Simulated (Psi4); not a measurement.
# One shape, several levels: [BH3]− (SMILES [BH3-])

Wanted: a comparison of 4 runs (UPW86PBE/LANL2DZ, UM06-2X/6-31+G*, UPW6B95-D2/may-cc-pVTZ, UOMP2.5/def2-TZVP) of [BH3]−. 

The calculation is run with Psi4 1.11.

3 further runs of the same task are left out: 1 that didn't finish, 2 set aside as unsound or not needed.

## Step 1: The molecule

[BH3]− has 4 atoms, charge -1, and is taken as a doublet. As SMILES, `[BH3-]`. Geometry: relaxed at GFN2-xTB.

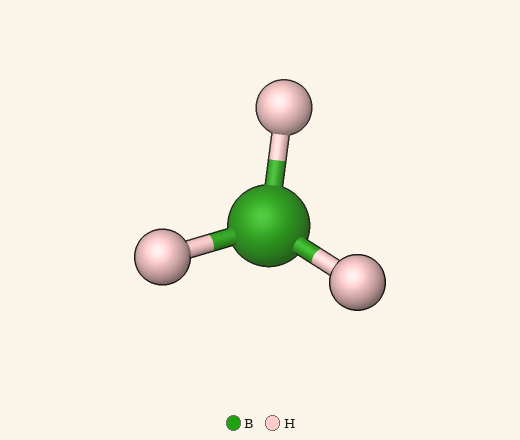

Viewed from a chosen angle; boron green, hydrogen pink.

## Step 2: The energy at UPW86PBE/LANL2DZ (DKH3, density fitting, Cartesian functions) (run 1)

File bh3.py:

```python
import psi4

psi4.set_memory(1600000000)
psi4.set_num_threads(1)
psi4.core.set_output_file('output.dat', False)

m = psi4.geometry("""
-1 2
B
H 1 1.25351
H 1 1.253579 2 111.51224
H 1 1.25401 2 111.527 3 125.32625
units angstrom
no_reorient
no_com
""")

psi4.set_options({
    'basis': 'LANL2DZ',
    'reference': 'uks',
    'scf_type': 'df',
    'relativistic': 'dkh',
    'dkh_order': 3,
})

E, wfn = psi4.energy('pw86pbe', return_wfn=True)
print(f'total energy {E:.8f} hartree = {E * 27.211386:.5f} eV')
for k, v in sorted(psi4.core.scalar_variables().items()):
    print(f'{k:45s} {v:18.10f}')
```

Launch:

```sh
python bh3.py
```

output.dat:

```text
[...]
  Running in c1 symmetry.
[...]
  Nuclear repulsion =    7.097351901214964
[...]
  Multiplicity = 2
[...]
  Nalpha       = 5
  Nbeta        = 4
[...]
    Number of basis functions: 15
[...]
   @DF-UKS iter   1:   -26.38623070735797   -2.52744e-01   3.05467e-02 ADIIS/DIIS
[...]
   @DF-UKS iter   8:   -26.60507673650360   -1.13197e-09   1.21001e-07 DIIS
[...]
   @S^2 Observed:                7.519682379E-01
[...]
    Orbital Energies [Eh]
    ---------------------
    Alpha Occupied:
       1A     -6.262524     2A     -0.183957     3A     -0.023971
       4A     -0.023857     5A      0.110862
    Alpha Virtual:
       6A      0.303533     7A      0.303545     8A      0.354939
       9A      0.453714    10A      0.456417    11A      0.456609
      12A      0.565894    13A      1.271419    14A      1.301665
      15A      1.301898
    Beta Occupied:
[...]
  @DF-UKS Final Energy:   -26.60507673650360
   => Energetics <=
    Nuclear Repulsion Energy =              7.0973519012149637
    One-Electron Energy =                 -50.7191523822651362
    Two-Electron Energy =                  22.3286350047765580
    DFT Exchange-Correlation Energy =      -5.3119112602299836
    Empirical Dispersion Energy =           0.0000000000000000
    VV10 Nonlocal Energy =                  0.0000000000000000
    Total Energy =                        -26.6050767365035981
[...]
 Multipole Moments:
 ------------------------------------------------------------------------------------
     Multipole            Electronic (a.u.)      Nuclear  (a.u.)        Total (a.u.)
 ------------------------------------------------------------------------------------
 L = 1.  Multiply by 2.5417464519 to convert [e a0] to [Debye]
 Dipole X            :         -0.5368877            0.7651793            0.2282916
 Dipole Y            :         -0.2769756            0.3953353            0.1183596
 Dipole Z            :         -0.1876608            0.2682677            0.0806069
 Magnitude           :                                                    0.2694875
[...]
```

Standard output:

```text
total energy -26.60507674 hartree = -723.96101 eV
CURRENT ENERGY                                    -26.6050767365
CURRENT REFERENCE ENERGY                          -26.6050767365
DD SOLVATION ENERGY                                 0.0000000000
DFT FUNCTIONAL TOTAL ENERGY                       -26.6050767365
DFT TOTAL ENERGY                                  -26.6050767365
DFT VV10 ENERGY                                     0.0000000000
DFT XC ENERGY                                      -5.3119112602
GRID ELECTRONS ALPHA                                4.9999979898
GRID ELECTRONS BETA                                 3.9999988284
GRID ELECTRONS TOTAL                                8.9999968183
NUCLEAR REPULSION ENERGY                            7.0973519012
ONE-ELECTRON ENERGY                               -50.7191523823
PCM POLARIZATION ENERGY                             0.0000000000
PE ENERGY                                           0.0000000000
SCF ITERATION ENERGY                              -26.6050767365
SCF ITERATIONS                                      8.0000000000
SCF TOTAL ENERGY                                  -26.6050767365
TWO-ELECTRON ENERGY                                22.3286350048
XC GRID RADIAL POINTS                              75.0000000000
XC GRID SPHERICAL POINTS                          302.0000000000
XC GRID TOTAL POINTS                            88135.0000000000
```

Wall time 2.6 s (1 thread of INTEL XEON PLATINUM 8581C at 2.10GHz (Emerald Rapids), shared host); peak memory 0.23 GiB.

## Step 3: A single-point energy at UM06-2X/6-31+G(d) (spherical functions) (run 2)

File input.dat:

```
memory 1600 MB

molecule geom {
  -1 2
  B      0.150430    -0.037330    -0.233800
  H      0.917080     0.452560     0.628490
  H     -0.279230    -1.161080     0.118390
  H     -0.788270     0.745860    -0.513080
  symmetry c1
}

set {
  basis                6-31+G*
  reference            uks
  puream               true
  e_convergence        1e-09
  d_convergence        1e-08
  scf_type             pk
  dft_radial_points    99
  dft_spherical_points 590
  maxiter              200
}

result, w = energy("m06-2x", return_wfn=True)
oeprop(w, "LOWDIN_CHARGES", "DIPOLE", "MULLIKEN_CHARGES", title="M06-2X")
print_variables()
```

Launch:

```sh
psi4 input.dat output.dat -n 1
```

output.dat:

```text
[...]
  Running in c1 symmetry.
[...]
  Nuclear repulsion =    7.097351203864816
[...]
  Multiplicity = 2
[...]
  Nalpha       = 5
  Nbeta        = 4
[...]
    Number of basis functions: 24
[...]
   @UKS iter   1:   -26.42562865054348   -4.64851e-01   1.69623e-02 DIIS/ADIIS
[...]
   @UKS iter  12:   -26.57235697927571   -4.79616e-13   2.43243e-09 DIIS
[...]
   @S^2 Observed:                7.538434956E-01
[...]
    Orbital Energies [Eh]
    ---------------------
    Alpha Occupied:
       1A     -6.786730     2A     -0.332307     3A     -0.143289
       4A     -0.143155     5A      0.028499
    Alpha Virtual:
       6A      0.208671     7A      0.220020     8A      0.220031
       9A      0.245537    10A      0.417580    11A      0.417710
      12A      0.466580    13A      0.760964    14A      0.761033
      15A      0.778389    16A      0.909057    17A      1.160178
      18A      1.160436    19A      1.241787    20A      1.533133
      21A      1.533161    22A      1.709481    23A      2.057767
      24A      2.058158
[...]
  @UKS Final Energy:   -26.57235697927571
   => Energetics <=
    Nuclear Repulsion Energy =              7.0973512038648163
    One-Electron Energy =                 -50.5325586388006940
    Two-Electron Energy =                  19.3951599468697715
    DFT Exchange-Correlation Energy =      -2.5323094912096060
    Empirical Dispersion Energy =           0.0000000000000000
    VV10 Nonlocal Energy =                  0.0000000000000000
    Total Energy =                        -26.5723569792757104
[...]
 Multipole Moments:
 ------------------------------------------------------------------------------------
     Multipole            Electronic (a.u.)      Nuclear  (a.u.)        Total (a.u.)
 ------------------------------------------------------------------------------------
 L = 1.  Multiply by 2.5417464519 to convert [e a0] to [Debye]
 Dipole X            :          0.2679343           -0.4837598           -0.2158255
 Dipole Y            :         -0.0664063            0.1200576            0.0536512
 Dipole Z            :         -0.4148526            0.7518775            0.3370248
 Magnitude           :                                                    0.4037881
[...]
  Mulliken Charges: (a.u.)
   Center  Symbol    Alpha    Beta     Spin     Total
       1     B     3.42538  2.32371  1.10166 -0.74909
       2     H     0.52485  0.55874 -0.03388 -0.08359
       3     H     0.52486  0.55875 -0.03389 -0.08361
       4     H     0.52491  0.55880 -0.03389 -0.08371
   Total alpha =  5.00000, Total beta =  4.00000, Total charge = -1.00000
  Lowdin Charges: (a.u.)
   Center  Symbol    Alpha    Beta     Spin     Total
       1     B     3.55777  2.51937  1.03840 -1.07713
       2     H     0.48073  0.49352 -0.01279  0.02575
[...]
```

Run time: 6.9 s. Hardware: 1 thread of INTEL XEON PLATINUM 8581C at 2.10GHz (Emerald Rapids), shared host; peak memory 0.63 GiB.

Run 3 isn't shown in full; the table further down has it.

## Step 4: A single-point energy at UOMP2.5/def2-TZVP (sfX2C, fitted SCF) (run 4)

File input.inp:

```
memory 1.6 GB

molecule mol {
  -1 2
  B      0.150430    -0.037330    -0.233800
  H      0.917080     0.452560     0.628490
  H     -0.279230    -1.161080     0.118390
  H     -0.788270     0.745860    -0.513080
  units angstrom
  symmetry c1
}

set reference uhf
set scf_type df
set mp_type conv
set screening density
set df_basis_mp2 def2-tzvp-ri
set relativistic x2c

energy('omp2.5/def2-TZVP')
```

Launch:

```sh
psi4 -n 1 input.inp input.out
```

input.out:

```text
[...]
  Running in c1 symmetry.
[...]
  Nuclear repulsion =    7.097351203864816
[...]
  Multiplicity = 2
[...]
  Nalpha       = 5
  Nbeta        = 4
[...]
    Number of basis functions: 49
[...]
    WARNING: The X2C and Dirac Hamiltonians have substatially different eigenvalues!
             This is probably caused by the recontraction of the basis set.
[...]
   @DF-UHF iter   1:   -26.30647986672319   -6.61932e-01   5.32295e-03 DIIS/ADIIS
[...]
   @DF-UHF iter  13:   -26.36658995397700   -1.63425e-12   2.19921e-09 DIIS
[...]
   @S^2 Observed:                7.565689741E-01
[...]
    Orbital Energies [Eh]
    ---------------------
    Alpha Occupied:
       1A     -7.329133     2A     -0.442785     3A     -0.203452
       4A     -0.203289     5A     -0.027407
    Alpha Virtual:
       6A      0.326147     7A      0.359301     8A      0.359316
       9A      0.428108    10A      0.493676    11A      0.493718
      12A      0.499398    13A      0.758149    14A      0.758179
      15A      0.803492    16A      0.803639    17A      0.830632
      18A      0.987442    19A      1.135084    20A      1.135238
      21A      1.152891    22A      1.378966    23A      1.379150
      24A      1.390250    25A      1.862616    26A      1.945150
[...]
  @DF-UHF Final Energy:   -26.36658995397700
   => Energetics <=
    Nuclear Repulsion Energy =              7.0973512038648163
    One-Electron Energy =                 -50.6097652690151705
    Two-Electron Energy =                  17.1458241111733543
    Total Energy =                        -26.3665899539769981
  UHF NO Occupations:
  HONO-2 :    3  A 1.9993856
  HONO-1 :    4  A 1.9979409
[...]
 Multipole Moments:
 ------------------------------------------------------------------------------------
     Multipole            Electronic (a.u.)      Nuclear  (a.u.)        Total (a.u.)
 ------------------------------------------------------------------------------------
 L = 1.  Multiply by 2.5417464519 to convert [e a0] to [Debye]
 Dipole X            :          0.3550695           -0.4837598           -0.1286903
 Dipole Y            :         -0.0880600            0.1200576            0.0319976
 Dipole Z            :         -0.5503140            0.7518775            0.2015635
 Magnitude           :                                                    0.2412734
[...]
	SCS-MP2 Total Energy (a.u.)        :   -26.51776916395299
	SOS-MP2 Total Energy (a.u.)        :   -26.52243251189831
[...]
	SCSN-MP2 Total Energy (a.u.)       :   -26.40534796074838
[...]
	SOS-PI-MP2 Total Energy (a.u.)     :   -26.53548268685323
[...]
	MP2 Total Energy (a.u.)            :   -26.50958281548742
[...]
	OMP2.5 Total Energy (a.u.)         :   -26.52020367417836
[...]
```

Wall time 9 s (1 thread of INTEL XEON PLATINUM 8581C at 2.10GHz (Emerald Rapids), shared host); peak memory 0.27 GiB.

## Step 5: Overview of the runs

```tsv
run	level	integrals	integral approximation	energy (Eh)	HOMO energy (eV)	LUMO energy (eV)	⟨S²⟩	wall time
1	UPW86PBE/LANL2DZ (DKH3, density fitting, Cartesian functions)	df	program's default	-26.605077	3.02	4.83	0.752	2.6 s
2	UM06-2X/6-31+G* (spherical functions)	pk	none	-26.572357	0.78	3.05	0.754	6.9 s
3	UPW6B95-D2/may-cc-pVTZ (DKH2, density fitting)	mem_df	program's default	-26.648884	1.33	3.75	0.752	6 s
4	UOMP2.5/def2-TZVP (sfX2C, fitted SCF)	df	program's default	-26.520204	-0.75	8.35	0.757	9 s
```

## Step 6: Outcome

```
                                                         quantity         value
                                              run 4: total energy  -26.52020 Eh
run 4: HOMO energy (Hartree–Fock orbitals) (highest over α and β)      -0.75 eV
 run 4: LUMO energy (Hartree–Fock orbitals) (lowest over α and β)       8.35 eV
                                        run 4: correlation energy    -153.6 mEh
                         run 4: ⟨S²⟩ of the reference determinant         0.757
```

Totals of different functionals can't be ranked against each other. In runs 1, 2, 3 the HOMO lies above zero, so the outermost electron may be held by the basis alone. All runs together took 25 s, the longest 9 s.
